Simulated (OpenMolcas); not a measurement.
**Run report: NaBr, excited-state calculation (part 1 of 2)**

NaBr, computed with CASSCF/ANO-S-VDZP (OpenMolcas 26.06).

The geometry comes from this level: PBE0-D4/def2-TZVP.

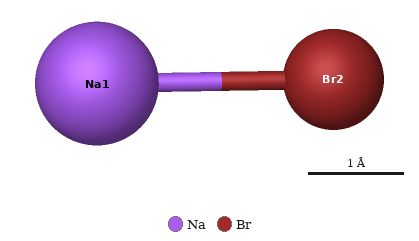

Fig. 1: The structure (ball-and-stick view, seen at a tilt; atoms are numbered from 1 in the order of the input). Sticks mark near contacts. Bond lengths as drawn: Br–Na 2.51 Å.

## Input
```
&GATEWAY
 COORD=mol.xyz
 BASIS=ANO-S-VDZP
 GROUP=NoSym
 RICD

&SEWARD

&RASSCF
 FILEORB=$CurrDir/step1.ScfOrb
 SPIN=1
 NACTEL=6 0 0
 INACTIVE=20
 RAS2=6
 CIROOT=3 3 1
 ORBLISTING=Nothing
 ORBAPPEAR=Compact
```

## File mol.xyz
```
2

Na     1.067110    -0.379380     0.537360
Br    -1.067110     0.379380    -0.537360
```

Hardware: 1 thread of Arm Neoverse V1, 24 GiB of memory available, shared host.

Run as:
```bash
export MOLCAS_MEM=1860
pymolcas step2.input > step2.log
```

## Output
```
--- Start Module: gateway ---

                                              &GATEWAY

                       available to each process: 1.9 GB of memory, 1 thread

++    Symmetry information:
      ---------------------

                    Character Table for C1

                             E
                    a        1  x, y, xy, Rz, z, xz, Ry, yz, Rx, I
--

++    Basis set information:
      ----------------------

      Basis set label: NA.ANO-S...4S3P1D.

      Electronic valence basis set:
      ------------------
      Associated Effective Charge  11.000000 au
      Associated Actual Charge     11.000000 au
      Nuclear Model: Point charge

      Shell  nPrim  nBasis  Cartesian Spherical Contaminant
         s      13       4        X
         p       8       3        X
         d       3       1                 X

      Basis set label: BR.ANO-S...5S4P2D.

      Electronic valence basis set:
      ------------------
      Associated Effective Charge  35.000000 au
      Associated Actual Charge     35.000000 au
      Nuclear Model: Point charge

      Shell  nPrim  nBasis  Cartesian Spherical Contaminant
         s      17       5        X
         p      15       4        X
         d       9       2                 X
--

++    Molecular structure info:
      -------------------------

                    ************************************************
                    **** Cartesian Coordinates / bohr, angstrom ****
                    ************************************************

     Center  Label                x              y              z                     x              y              z
        1      NA1              2.016546      -0.716924       1.015463              1.067110      -0.379380       0.537360
        2      BR2             -2.016546       0.716924      -1.015463             -1.067110       0.379380      -0.537360
--

            Nuclear Potential Energy             81.26195924 au

--- Stop Module: gateway /rc=_RC_ALL_IS_WELL_ ---
--- Module gateway spent 1 second ---

--- Start Module: seward ---

                                              &SEWARD

                       available to each process: 1.9 GB of memory, 1 thread

               SEWARD will generate:
                  Multipole Moment integrals up to order  2
                  Kinetic Energy integrals
                  Nuclear Attraction integrals (point charge)
                  One-Electron Hamiltonian integrals
                  Velocity integrals
                  Orbital angular momentum around ( -1.1067   0.3935  -0.5573 )
                  Velocity quadrupole around ( -1.1067   0.3935  -0.5573 )
                  RI decomposed two-electron repulsion integrals stored Cholesky style
                   - acCD auxiliary basis
                   - CD Threshold:   1.00E-04

                   Integrals are discarded if absolute value <: 1.00E-14
                   Integral cutoff threshold is set to       <: 1.00E-16

            Nuclear Potential Energy             81.26195924 au

      Basis set specifications :
      Symmetry species         a
      Basis functions           45

--- Stop Module: seward /rc=_RC_ALL_IS_WELL_ ---

--- Start Module: rasscf ---

                                              &RASSCF

                       available to each process: 1.9 GB of memory, 1 thread

      Header of the ONEINT file:
      --------------------------

      OrdInt status: non-squared

      Cartesian coordinates in angstrom:
      -----------------------------------------------------
      No.  Label        X            Y            Z
      -----------------------------------------------------
       1   NA1        1.06711000  -0.37938000   0.53736000
       2   BR2       -1.06711000   0.37938000  -0.53736000
      -----------------------------------------------------
      Nuclear repulsion energy =   81.26195924

++    Wave function specifications:
      -----------------------------

      Number of closed shell electrons          40
      Number of electrons in active shells       6
      Max number of holes in RAS1 space          0
      Max nr of electrons in RAS3 space          0
      Number of inactive orbitals               20
      Number of active orbitals                  6
      Number of secondary orbitals              19
      Spin quantum number                      0.0
      State symmetry                             1
--

++    Orbital specifications:
      -----------------------

      Symmetry species                           1
                                                 a
      Frozen orbitals                            0
      Inactive orbitals                         20
      Active orbitals                            6
      RAS1 orbitals                              0
      RAS2 orbitals                              6
      RAS3 orbitals                              0
      Secondary orbitals                        19
      Deleted orbitals                           0
      Number of basis functions                 45
--

++    CI expansion specifications:
      ----------------------------

      Number of CSFs                           175
      Number of spin combinations              210
      Number of determinants                   400
      Number of root(s) required                 3
      Root chosen for geometry opt.              3
      CI roots used                              1     2     3
      weights                                0.333 0.333 0.333
      highest root included in the CI            3
      max. size of the explicit Hamiltonian    175
--

++    Optimization specifications:
      ----------------------------

      RASSCF algorithm: LK RI/DF
      Maximum number of macro iterations       200
      Maximum number of SX iterations          100
      Threshold for RASSCF energy            1.000E-08
      Threshold for max MO rotation          1.000E-01
      Threshold for max BLB element          1.000E-04
      Level shift parameter                  5.000E-01
      Make Quasi-Newton update
--

      The MO-coefficients are taken from the file:
      step1.ScfOrb
      Title: SCF orbitals

      Total molecular charge    0.00

      ************************************************************************************************************************
      *                                            Wave function control section                                             *
      ************************************************************************************************************************

                                         RASSCF iterations: Energy and convergence statistics
                                         ----------------------------------------------------

          iter iter root      energy       change     param      element    value   shift minimum  type update hh:mm:ss
 Nr of preliminary CI iterations:   1
 ###############################################################################
 ###    WARNING: Large orbital rotation.                                     ###
 ###############################################################################
      Molecular orbital  25 of symmetry 1 MO space 2  weight is    0.370698
 ###############################################################################
 ###    WARNING: Large orbital rotation.                                     ###
 ###############################################################################
      Molecular orbital  26 of symmetry 1 MO space 2  weight is    0.370697
      Total energies have been shifted. Add                -2000.00 au
        1   1   40    0  -734.26687107    0.00E+00  -5.19E-01*  21  39 1  8.74E-02*  0.22   0.00    SX    NO    0:00:00
        2   1   10    0  -734.29717637   -3.03E-02* -6.73E-02   24  28 1  1.86E-02*  0.24   0.00    SX    NO    0:00:00
        3   1   10    0  -734.30014466   -2.97E-03* -4.00E-02   24  28 1  1.41E-02*  0.24   0.00    SX    NO    0:00:00
        4   1   10    0  -734.30148062   -1.34E-03* -2.91E-02   24  28 1  1.06E-02*  0.24   0.00    SX    NO    0:00:00
        5   1   10    0  -734.30217964   -6.99E-04* -3.64E-02   24  28 1  8.01E-03*  0.24   2.50    LS   YES    0:00:00
        6   1    9    0  -734.30274886   -5.69E-04* -3.55E-02   24  28 1  4.70E-03*  0.24   2.16    LS   YES    0:00:00
        7   1    9    0  -734.30297568   -2.27E-04*  1.17E-02   21  28 1  3.55E-03*  0.24   1.20    QN   YES    0:00:00
        8   1    9    0  -734.30303565   -6.00E-05*  1.05E-02   21  28 1  2.11E-03*  0.24   1.94    LS   YES    0:00:00
        9   1    9    0  -734.30305369   -1.80E-05*  1.01E-02   23  38 1 -9.29E-04*  0.24   1.03    QN   YES    0:00:00
       10   1    9    0  -734.30306665   -1.30E-05*  8.57E-03   23  38 1 -6.50E-04*  0.24   1.88    LS   YES    0:00:00
       11   1    8    0  -734.30307030   -3.65E-06* -4.12E-03   21  28 1 -7.99E-04*  0.24   1.04    QN   YES    0:00:00
       12   1    8    0  -734.30307358   -3.28E-06* -6.04E-03   21  28 1 -5.19E-04*  0.24   2.50    LS   YES    0:00:00
       13   1    8    0  -734.30307535   -1.77E-06*  2.71E-03   23  38 1  3.35E-04*  0.24   1.00    QN   YES    0:00:00
       14   1    8    0  -734.30307636   -1.01E-06*  4.00E-03   23  38 1  2.20E-04*  0.24   2.50    LS   YES    0:00:00
       15   1    8    0  -734.30307721   -8.48E-07*  5.52E-03   21  28 1  2.31E-04*  0.24   1.63    QN   YES    0:00:00
       16   1    8    0  -734.30307792   -7.10E-07*  6.15E-03   21  28 1  2.27E-04*  0.24   2.14    LS   YES    0:00:00
       17   1    8    0  -734.30307818   -2.62E-07*  2.52E-03   21  28 1  2.23E-04*  0.24   1.00    QN   YES    0:00:00
       18   1    7    0  -734.30307858   -3.91E-07*  3.73E-03   24  27 1 -1.21E-04*  0.24   2.50    LS   YES    0:00:00
       19   1    7    0  -734.30307883   -2.49E-07* -2.22E-03   21  28 1 -8.91E-05   0.24   1.14    QN   YES    0:00:00
       20   1    7    0  -734.30307894   -1.17E-07* -3.28E-03   21  28 1 -9.03E-05   0.24   2.50    LS   YES    0:00:00
       21   1    7    0  -734.30307902   -8.10E-08*  8.85E-04   21  28 1 -9.19E-05   0.24   1.26    QN   YES    0:00:00
       22   1    7    0  -734.30307906   -3.70E-08* -2.87E-04   21  28 1 -2.34E-05   0.24   1.47    QN   YES    0:00:00
       23   1    5    0  -734.30307907   -7.02E-09   8.21E-05   21  33 1 -9.01E-06   0.24   1.15    QN   YES    0:00:00
      Convergence after 23 iterations
       24   1    5    0  -734.30307907   -6.32E-10   8.21E-05   21  28 1  4.12E-06   0.24   1.15    QN   YES    0:00:00

      ************************************************************************************************************************
                                                      Wave function printout:
                       occupation of active orbitals, and spin coupling of open shells (u,d: Spin up or down)
      ************************************************************************************************************************

      Note: transformation to natural orbitals
      has been made, which may change the order of the CSFs.

      printout of CI-coefficients larger than  0.05 for root  1
      energy=   -2734.396648
      conf/sym  111111     Coeff  Weight
             1  222000  -0.97915 0.95873
             4  22u00d   0.10111 0.01022
             6  2u20d0   0.10111 0.01022
             8  u22d00  -0.10178 0.01036

      printout of CI-coefficients larger than  0.05 for root  2
      energy=   -2734.256295
      conf/sym  111111     Coeff  Weight
             2  22ud00  -0.97280 0.94634
             5  2u2d00  -0.19742 0.03898
            14  220u0d  -0.06577 0.00433
            23  u2d200   0.06423 0.00413

      printout of CI-coefficients larger than  0.05 for root  3
      energy=   -2734.256295
      conf/sym  111111     Coeff  Weight
             2  22ud00  -0.19742 0.03898
             5  2u2d00   0.97280 0.94634
            30  202ud0   0.06577 0.00433
            35  ud2200  -0.06423 0.00413

      Natural orbitals and occupation numbers for root  1
      sym 1:   1.995131   1.988357   1.988357   0.004393   0.011881   0.011881
```

Time and hardware: the OpenMolcas run behind this (2 atoms in its input) took 5.7 s of wall time on one thread of Arm Neoverse V1. The machine was shared, so the time is rough.
